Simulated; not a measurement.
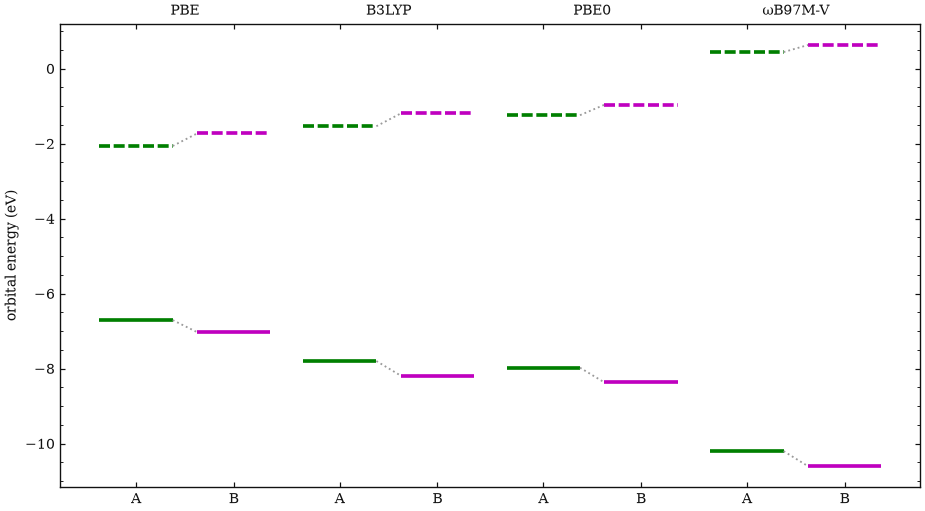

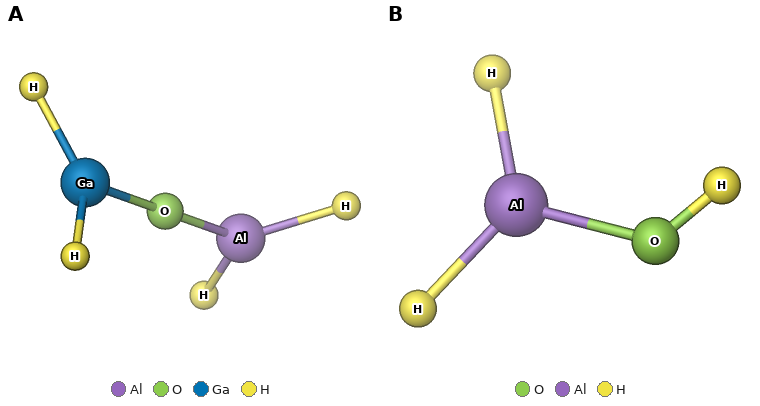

One change: A, GaAlH₄O (SMILES [AlH2][O][GaH2]), becomes B, AlH₃O (SMILES [OH][AlH2]). GaH₂ on O is replaced by H. HOMO (solid) and LUMO (dashed) computed in def2-TZVPP at PBE0-D4/def2-TZVP geometries, both minima by their frequencies, gas phase. Empty levels above zero depend strongly on the basis.

Question: What does the change do to HOMO and LUMO?

Answer: PBE: the HOMO falls by 0.32 eV, the LUMO rises by 0.34 eV, and the separation goes from 4.65 to 5.30 eV. B3LYP: the HOMO falls by 0.39 eV, the LUMO rises by 0.34 eV, and the separation goes from 6.26 to 7.00 eV. PBE0: the HOMO falls by 0.39 eV, the LUMO rises by 0.28 eV, and the separation goes from 6.73 to 7.41 eV. ωB97M-V: the HOMO falls by 0.40 eV, the LUMO rises by 0.19 eV, and the separation goes from 10.64 to 11.24 eV.

Question: Do the functionals agree on the effect?

Answer: They agree on the direction for both levels; the HOMO shift lies between −0.40 and −0.32 eV and the LUMO shift between 0.19 and 0.34 eV, while the separations themselves differ by up to 6.0 eV between functionals.
